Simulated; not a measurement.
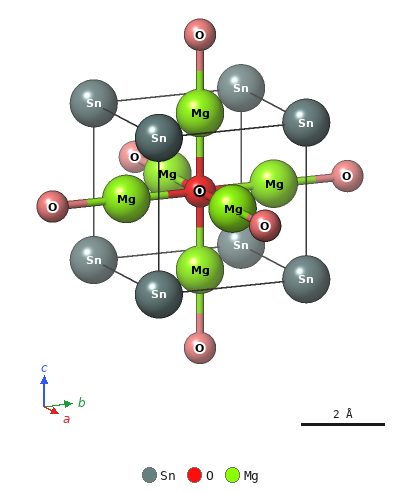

The structure as given in the input (ball-and-stick view of the cell of the calculation, seen slightly off an axis; neighbours outside the cell are drawn fainter).

**Geometry relaxation of Mg3SnO (part 1 of 2)**

System: Mg3SnO (5 atoms in the cell).
Method: DFT, PBEsol, plane waves, PAW, no spin polarisation.

The structure was built on a prototype by a generator; it need not be a known phase.

Input
```yaml
crystal:
  lattice:
    - [3.89897514, 0.0, 0.0]
    - [0.0, 3.89897514, 0.0]
    - [0.0, 0.0, 3.89897514]
  atoms:
    - { symbol: Sn, position: [0.0, 0.0, 0.0] }
    - { symbol: O, position: [0.5, 0.5, 0.5] }
    - { symbol: Mg, position: [0.5, 0.5, 0.0] }
    - { symbol: Mg, position: [0.5, 0.0, 0.5] }
    - { symbol: Mg, position: [0.0, 0.5, 0.5] }
kpoints:
  mp_grid: { grid: [6, 6, 6] }
hamiltonian:
  xc: pbesol
scf:
  occupations: { method: fermi_dirac, width: 0.03 }
relax:
  f_tol: 0.01
  cell: {}
  max_steps: 120
```

Launch command:
```bash
dft run input.yaml --threads 2 --pin off --max-ram 2211MiB --backend cpu --events-out ev --progress --plain --runs-dir out
```

The program's output
```
Engine: dft, aarch64-unknown-linux-gnu
Pseudopotentials: kind: paw
Pseudopotential: Sn, paw, valence charge 14, recommended cutoff 420 eV (normal), Sn.paw
Pseudopotential: O, paw, valence charge 6, recommended cutoff 420 eV (normal), O.paw
Pseudopotential: Mg, paw, valence charge 10, recommended cutoff 420 eV (normal), Mg.paw
Functional definition: PBEsol
  exchange = pbesol_x
  correlation = pbesol_c
Crystal: 5 atoms, lattice volume = 59.272 Å³
Basis set: ecut = 420 eV, 1189 PW (Γ), exchange–correlation on 54×54×54 points (8 copies of the dense FFT grid, shifted against one another)
Bands: 30, of which v1, the nominal top of the filled ones, is band 25 counted from 1 (24 counted from 0)
Symmetry: 48 space group operations
Space group: Pm-3m (ITA 221), of the structure as read, at distance tolerance 3.9e-5 Å
k-points: 20 of 216
Non-local potential: Sn, projectors of the file, l = 0: 2, l = 1: 2, l = 2: 2, l = 3: 2
Non-local potential: O, projectors of the file, l = 0: 2, l = 1: 2, l = 2: 1
Non-local potential: Mg, projectors of the file, l = 0: 3, l = 1: 2, l = 2: 1
PAW form: soft (Blöchl's): semilocal exchange-correlation on the pseudo side does not see the compensation charge
PAW frozen core: Sn, regenerated for the run's functional, and the local potential with it (the file was generated under x = pbe(κ = 0.804, μ = 0.2195149727645171), c = pbe(β = 0.06672455060314922))
PAW frozen core: O, regenerated for the run's functional, and the local potential with it (the file was generated under x = pbe(κ = 0.804, μ = 0.2195149727645171), c = pbe(β = 0.06672455060314922))
PAW frozen core: Mg, regenerated for the run's functional, and the local potential with it (the file was generated under x = pbe(κ = 0.804, μ = 0.2195149727645171), c = pbe(β = 0.06672455060314922))
PAW one-centre angular grid: Sn, 590 points (default); XC on 64 Gauss nodes
PAW one-centre angular grid: O, 110 points (default); XC on 64 Gauss nodes
PAW one-centre angular grid: Mg, 110 points (default); XC on 64 Gauss nodes
Initial density: superposition of atomic densities (neutral atoms: chi_scale 0, normalization atom), corrected by the library's trained network
Initial wavefunctions: pseudopotential atomic-orbital guess
Functional: x = pbesol(κ = 0.804, μ = 0.12345679012345678), c = pbesol(β = 0.046)
SCF iter   1: F=—  HF=-12247.090288 eV  |F-HF|=—  |Δ(HF+E_count)|=         —  Δρ=1.07e-2  dr2=5.97e-2  ethr=1.77e-3  ⟨swp⟩=7.7  Hψ=2953  notcnv=0
preconditioner: auto → Resta (q_TF=auto, 2.652 Å⁻¹)  ε∞=3.1  [insulator: Δε(μ)=0.323 eV  Ē_g=17.068 eV  σ=0.030 eV  W_gap=0.99  n_scr=18 (ndim 8)  ℏωp=24.6 eV  f_vac=0.000  D(μ)=0.01/eV (n_scr^D=0)  ε∞_Penn≈3.1]
SCF iter   2: F=—  HF=-12247.071902 eV  |F-HF|=—  |Δ(HF+E_count)|=   1.84e-2  Δρ=3.24e-3  dr2=4.73e-3  ethr=1.19e-4  ⟨swp⟩=2.2  Hψ=1110  notcnv=0  defer=15
SCF iter   3: F=—  HF=-12247.070535 eV  |F-HF|=—  |Δ(HF+E_count)|=   1.37e-3  Δρ=1.38e-3  dr2=1.31e-3  ethr=9.47e-6  ⟨swp⟩=2.0  Hψ=868  notcnv=0  defer=15
SCF iter   4: F=—  HF=-12247.070144 eV  |F-HF|=—  |Δ(HF+E_count)|=   3.91e-4  Δρ=2.51e-4  dr2=3.26e-5  ethr=2.62e-6  ⟨swp⟩=2.0  Hψ=707  notcnv=0  defer=15
SCF iter   5: F=—  HF=-12247.070498 eV  |F-HF|=—  |Δ(HF+E_count)|=   3.54e-4  Δρ=5.39e-5  dr2=9.86e-7  ethr=6.53e-8  ⟨swp⟩=2.0  Hψ=844  notcnv=0  defer=15
SCF iter   6: F=-12247.070498 eV  HF=-12247.070498 eV  |F-HF|=1.09e-7  |Δ(HF+E_count)|=   3.88e-8  Δρ=1.27e-5  dr2=9.06e-8  ethr=2.00e-10  ⟨swp⟩=4.9  Hψ=2143  notcnv=0
SCF 1 converged in 6 iterations: F = -12247.070498 eV  dr2 = 9.06e-8
  greatest PAW one-centre occupation: 1.000 electrons in one spin orbital (limit 2), on the Mg atom at site 4 (counted from 0), in its partial waves of l = 1
relax step   1: F+E_penalty+E_count = -12247.07049754 eV  Δ(F+E_penalty+E_count) = +0.000e0 eV  max|allowed force component| = 2.414e-29 eV/Å  Δτ_max = 0.0000 Å  P = +47.462 GPa  Ω = 59.272 Å³  (6 SCF iters, dr2 threshold 1.00e-7 eV, accepted)
Crystal: 5 atoms, lattice volume = 68.370 Å³
Basis set: ecut = 420 eV, 1357 PW (Γ), exchange–correlation on 54×54×54 points (8 copies of the dense FFT grid, shifted against one another)
Initial density: handed on by an earlier stage of this run
Initial wavefunctions: those handed on with the density
iter 1 solved again at ethr=6.84e-5 eV; its pass at ethr=3.10e-3 eV (dr2=3.42e-2 eV) is discarded
SCF iter   1: F=—  HF=-12248.882126 eV  |F-HF|=—  |Δ(HF+E_count)|=         —  Δρ=8.68e-3  dr2=3.45e-2  ethr=6.84e-5  ⟨swp⟩=1.6  Hψ=3378  notcnv=0
preconditioner: auto → Resta (q_TF=auto, 2.590 Å⁻¹)  ε∞=3.0  [insulator: Δε(μ)=0.118 eV  Ē_g=16.269 eV  σ=0.030 eV  W_gap=0.74  n_scr=18 (ndim 8)  ℏωp=22.9 eV  f_vac=0.000  D(μ)=0.55/eV (n_scr^D=0)  ε∞_Penn≈3.0]
SCF iter   2: F=—  HF=-12248.873615 eV  |F-HF|=—  |Δ(HF+E_count)|=   8.51e-3  Δρ=3.34e-3  dr2=8.71e-3  ethr=6.84e-5  ⟨swp⟩=2.0  Hψ=880  notcnv=0
SCF iter   3: F=—  HF=-12248.871942 eV  |F-HF|=—  |Δ(HF+E_count)|=   1.67e-3  Δρ=1.97e-3  dr2=2.18e-3  ethr=1.74e-5  ⟨swp⟩=2.0  Hψ=788  notcnv=0
SCF iter   4: F=—  HF=-12248.871446 eV  |F-HF|=—  |Δ(HF+E_count)|=   4.96e-4  Δρ=2.77e-4  dr2=4.55e-5  ethr=4.37e-6  ⟨swp⟩=2.0  Hψ=843  notcnv=0
SCF iter   5: F=—  HF=-12248.871860 eV  |F-HF|=—  |Δ(HF+E_count)|=   4.14e-4  Δρ=9.54e-5  dr2=3.60e-6  ethr=9.09e-8  ⟨swp⟩=2.0  Hψ=914  notcnv=0
SCF iter   6: F=-12248.871860 eV  HF=-12248.871860 eV  |F-HF|=1.14e-7  |Δ(HF+E_count)|=   1.01e-7  Δρ=1.38e-5  dr2=1.20e-7  ethr=1.00e-9  ⟨swp⟩=4.8  Hψ=2134  notcnv=0
SCF 2 converged in 6 iterations: F = -12248.871860 eV  dr2 = 1.20e-7
  greatest PAW one-centre occupation: 1.000 electrons in one spin orbital (limit 2), on the Mg atom at site 4 (counted from 0), in its partial waves of l = 0
relax step   2: F+E_penalty+E_count = -12248.87185952 eV  Δ(F+E_penalty+E_count) = -1.801e0 eV  max|allowed force component| = 7.289e-29 eV/Å  Δτ_max = 0.0000 Å  P = +19.282 GPa  Ω = 68.370 Å³  energy of the carried Pulay correction = -1.208e-2 eV  (6 SCF iters, dr2 threshold 5.00e-7 eV, accepted)
Crystal: 5 atoms, lattice volume = 76.364 Å³
Basis set: ecut = 420 eV, 1503 PW (Γ), exchange–correlation on 54×54×54 points (8 copies of the dense FFT grid, shifted against one another)
iter 1 solved again at ethr=3.23e-5 eV; its pass at ethr=3.10e-3 eV (dr2=1.62e-2 eV) is discarded
SCF iter   1: F=—  HF=-12249.448209 eV  |F-HF|=—  |Δ(HF+E_count)|=         —  Δρ=4.77e-3  dr2=1.59e-2  ethr=3.23e-5  ⟨swp⟩=1.9  Hψ=3468  notcnv=0
preconditioner: auto → Resta (q_TF=auto, 2.542 Å⁻¹)  ε∞=2.9  [insulator: Δε(μ)=0.308 eV  Ē_g=15.633 eV  σ=0.030 eV  W_gap=0.50  n_scr=18 (ndim 8)  ℏωp=21.7 eV  f_vac=0.000  D(μ)=0.93/eV (n_scr^D=6)  ε∞_Penn≈2.9]
SCF iter   2: F=—  HF=-12249.444663 eV  |F-HF|=—  |Δ(HF+E_count)|=   3.55e-3  Δρ=2.51e-3  dr2=5.80e-3  ethr=3.18e-5  ⟨swp⟩=3.0  Hψ=834  notcnv=0
SCF iter   3: F=—  HF=-12249.443442 eV  |F-HF|=—  |Δ(HF+E_count)|=   1.22e-3  Δρ=1.32e-3  dr2=1.04e-3  ethr=1.16e-5  ⟨swp⟩=2.0  Hψ=822  notcnv=0
SCF iter   4: F=—  HF=-12249.443219 eV  |F-HF|=—  |Δ(HF+E_count)|=   2.24e-4  Δρ=3.10e-4  dr2=4.78e-5  ethr=2.09e-6  ⟨swp⟩=2.0  Hψ=747  notcnv=0
SCF iter   5: F=—  HF=-12249.443523 eV  |F-HF|=—  |Δ(HF+E_count)|=   3.04e-4  Δρ=7.90e-5  dr2=2.91e-6  ethr=9.56e-8  ⟨swp⟩=2.0  Hψ=765  notcnv=0
SCF iter   6: F=-12249.443523 eV  HF=-12249.443523 eV  |F-HF|=3.85e-8  |Δ(HF+E_count)|=   1.29e-7  Δρ=1.01e-5  dr2=7.73e-8  ethr=1.00e-9  ⟨swp⟩=4.8  Hψ=2206  notcnv=0
SCF 3 converged in 6 iterations: F = -12249.443523 eV  dr2 = 7.73e-8
  greatest PAW one-centre occupation: 1.000 electrons in one spin orbital (limit 2), on the Mg atom at site 2 (counted from 0), in its partial waves of l = 0
relax step   3: F+E_penalty+E_count = -12249.44352305 eV  Δ(F+E_penalty+E_count) = -5.717e-1 eV  max|allowed force component| = 3.938e-30 eV/Å  Δτ_max = 0.0000 Å  P = +5.022 GPa  Ω = 76.364 Å³  energy of the carried Pulay correction = -2.137e-2 eV  (6 SCF iters, dr2 threshold 5.00e-7 eV, accepted)
Crystal: 5 atoms, lattice volume = 79.640 Å³
Basis set: ecut = 420 eV, 1551 PW (Γ), exchange–correlation on 54×54×54 points (8 copies of the dense FFT grid, shifted against one another)
iter 1 solved again at ethr=3.22e-6 eV; its pass at ethr=3.10e-3 eV (dr2=1.61e-3 eV) is discarded
SCF iter   1: F=—  HF=-12249.497358 eV  |F-HF|=—  |Δ(HF+E_count)|=         —  Δρ=1.60e-3  dr2=1.57e-3  ethr=3.22e-6  ⟨swp⟩=2.0  Hψ=3431  notcnv=0
preconditioner: auto → Resta (q_TF=auto, 2.525 Å⁻¹)  ε∞=2.9  [insulator: Δε(μ)=0.233 eV  Ē_g=15.399 eV  σ=0.030 eV  W_gap=0.50  n_scr=18 (ndim 8)  ℏωp=21.2 eV  f_vac=0.000  D(μ)=0.93/eV (n_scr^D=0)  ε∞_Penn≈2.9]
SCF iter   2: F=—  HF=-12249.496959 eV  |F-HF|=—  |Δ(HF+E_count)|=   3.99e-4  Δρ=8.80e-4  dr2=5.54e-4  ethr=3.14e-6  ⟨swp⟩=2.0  Hψ=1044  notcnv=0
SCF iter   3: F=—  HF=-12249.496834 eV  |F-HF|=—  |Δ(HF+E_count)|=   1.26e-4  Δρ=1.77e-4  dr2=2.10e-5  ethr=1.11e-6  ⟨swp⟩=2.0  Hψ=761  notcnv=0
SCF iter   4: F=—  HF=-12249.497027 eV  |F-HF|=—  |Δ(HF+E_count)|=   1.93e-4  Δρ=1.31e-4  dr2=1.05e-5  ethr=4.20e-8  ⟨swp⟩=2.0  Hψ=929  notcnv=0
SCF iter   5: F=-12249.497024 eV  HF=-12249.497025 eV  |F-HF|=8.19e-8  |Δ(HF+E_count)|=   2.33e-6  Δρ=2.97e-5  dr2=4.44e-7  ethr=1.00e-9  ⟨swp⟩=3.5  Hψ=2219  notcnv=0
SCF 4 converged in 5 iterations: F = -12249.497024 eV  dr2 = 4.44e-7
relax step   4: F+E_penalty+E_count = -12249.49702448 eV  Δ(F+E_penalty+E_count) = -5.350e-2 eV  max|allowed force component| = 2.624e-29 eV/Å  Δτ_max = 0.0000 Å  P = +0.676 GPa  Ω = 79.640 Å³  energy of the carried Pulay correction = -2.487e-2 eV  (5 SCF iters, dr2 threshold 5.00e-7 eV, accepted)
Crystal: 5 atoms, lattice volume = 80.176 Å³
iter 1 solved again at ethr=2.17e-7 eV; its pass at ethr=3.10e-3 eV (dr2=1.09e-4 eV) is discarded
SCF iter   1: F=—  HF=-12249.497485 eV  |F-HF|=—  |Δ(HF+E_count)|=         —  Δρ=2.55e-4  dr2=4.31e-5  ethr=2.17e-7  ⟨swp⟩=3.0  Hψ=3105  notcnv=0
preconditioner: auto → Resta (q_TF=auto, 2.522 Å⁻¹)  ε∞=2.9  [insulator: Δε(μ)=0.224 eV  Ē_g=15.353 eV  σ=0.030 eV  W_gap=0.50  n_scr=18 (ndim 8)  ℏωp=21.1 eV  f_vac=0.000  D(μ)=0.93/eV (n_scr^D=0)  ε∞_Penn≈2.9]
SCF iter   2: F=—  HF=-12249.497648 eV  |F-HF|=—  |Δ(HF+E_count)|=   1.63e-4  Δρ=1.39e-4  dr2=1.54e-5  ethr=8.62e-8  ⟨swp⟩=2.0  Hψ=879  notcnv=0
SCF iter   3: F=—  HF=-12249.497645 eV  |F-HF|=—  |Δ(HF+E_count)|=   3.09e-6  Δρ=5.19e-5  dr2=1.73e-6  ethr=3.07e-8  ⟨swp⟩=2.0  Hψ=710  notcnv=0
SCF iter   4: F=-12249.497644 eV  HF=-12249.497645 eV  |F-HF|=2.33e-7  |Δ(HF+E_count)|=   2.97e-7  Δρ=2.22e-5  dr2=2.94e-7  ethr=1.00e-9  ⟨swp⟩=5.0  Hψ=2015  notcnv=0
SCF 5 converged in 4 iterations: F = -12249.497644 eV  dr2 = 2.94e-7
relax step   5: F+E_penalty+E_count = -12249.49764441 eV  Δ(F+E_penalty+E_count) = -6.199e-4 eV  max|allowed force component| = 7.633e-29 eV/Å  Δτ_max = 0.0000 Å  P = +0.030 GPa  Ω = 80.176 Å³  energy of the carried Pulay correction = -2.543e-2 eV  (4 SCF iters, dr2 threshold 5.00e-7 eV, accepted)
Basis set: ecut = 420 eV, 1551 PW (Γ), exchange–correlation on 60×60×60 points (8 copies of the dense FFT grid, shifted against one another)
Initial wavefunctions: pseudopotential atomic-orbital guess (no wavefunctions were taken with the density)
iter 1 solved again at ethr=4.11e-6 eV; its pass at ethr=3.10e-3 eV (dr2=2.06e-3 eV) is discarded
SCF iter   1: F=—  HF=-12249.618209 eV  |F-HF|=—  |Δ(HF+E_count)|=         —  Δρ=3.33e-3  dr2=2.01e-3  ethr=4.11e-6  ⟨swp⟩=2.0  Hψ=3974  notcnv=0
preconditioner: auto → Resta (q_TF=auto, 2.522 Å⁻¹)  ε∞=2.9  [insulator: Δε(μ)=0.223 eV  Ē_g=15.352 eV  σ=0.030 eV  W_gap=0.50  n_scr=18 (ndim 8)  ℏωp=21.1 eV  f_vac=0.000  D(μ)=0.93/eV (n_scr^D=0)  ε∞_Penn≈2.9]
SCF iter   2: F=—  HF=-12249.618345 eV  |F-HF|=—  |Δ(HF+E_count)|=   1.36e-4  Δρ=1.45e-3  dr2=6.63e-4  ethr=4.02e-6  ⟨swp⟩=2.0  Hψ=826  notcnv=0
SCF iter   3: F=—  HF=-12249.618415 eV  |F-HF|=—  |Δ(HF+E_count)|=   7.06e-5  Δρ=8.01e-4  dr2=7.07e-5  ethr=1.33e-6  ⟨swp⟩=2.0  Hψ=729  notcnv=0
SCF iter   4: F=—  HF=-12249.618135 eV  |F-HF|=—  |Δ(HF+E_count)|=   2.80e-4  Δρ=3.41e-4  dr2=1.28e-5  ethr=1.41e-7  ⟨swp⟩=2.0  Hψ=705  notcnv=0
SCF iter   5: F=—  HF=-12249.618147 eV  |F-HF|=—  |Δ(HF+E_count)|=   1.22e-5  Δρ=7.46e-5  dr2=6.05e-7  ethr=2.56e-8  ⟨swp⟩=2.0  Hψ=726  notcnv=0
SCF iter   6: F=—  HF=-12249.618148 eV  |F-HF|=—  |Δ(HF+E_count)|=   7.75e-7  Δρ=7.96e-6  dr2=6.83e-9  ethr=1.21e-9  ⟨swp⟩=2.0  Hψ=748  notcnv=0
SCF iter   7: F=-12249.618148 eV  HF=-12249.618148 eV  |F-HF|=5.46e-12  |Δ(HF+E_count)|=   8.04e-9  Δρ=4.59e-7  dr2=4.13e-11  ethr=1.00e-12  ⟨swp⟩=4.0  Hψ=2662  notcnv=0
SCF 6 converged in 7 iterations: F = -12249.618148 eV  dr2 = 4.13e-11
relax step   6: F+E_penalty+E_count = -12249.61814769 eV  Δ(F+E_penalty+E_count) = -1.205e-1 eV  max|allowed force component| = 1.084e-28 eV/Å  Δτ_max = 0.0000 Å  P = +1.878 GPa  Ω = 80.176 Å³  stress off target by 1.88e0 GPa  SCF on the basis re-selected at this cell (its energy is not comparable with the rows above)  (7 SCF iters)
basis re-selected at this cell: Δ(F+E_penalty+E_count) = -1.205e-1 eV, ΔP = +1.848 GPa vs the last step (what re-selecting the basis moved, of the pressure what is left beyond the Pulay correction that the steps carried, after the strain that the cell walked since its last selection, with what the two solves' SCF thresholds leave and, on support functions, any second-order correction that the steps lacked; it is no measure of the basis error at this ecutwfc). The dense FFT grid was sized anew with the basis: this SCF ran on 30×30×30 points, the steps before it on 27×27×27, so part of this shift can come from that change (see relax.cell in the input reference). This SCF's stress stands 1.88e0 GPa from its target on what of the cell is left free (relax.cell.stress_tol is 5.00e-2 GPa) and its largest allowed force component is 1.08e-28 eV/Å (relax.f_tol is 1.00e-2 eV/Å): not within both, so this SCF does not close the relaxation
Crystal: 5 atoms, lattice volume = 81.765 Å³
Basis set: ecut = 420 eV, 1575 PW (Γ), exchange–correlation on 60×60×60 points (8 copies of the dense FFT grid, shifted against one another)
iter 1 solved again at ethr=8.15e-7 eV; its pass at ethr=3.10e-3 eV (dr2=4.07e-4 eV) is discarded
```

Cost: the PBEsol relaxation behind this (5 atoms in its input) took 8.1 s on 2 threads of Arm Neoverse V2, with a peak memory of 0.37 GiB. The host was shared, and the program was a development build.
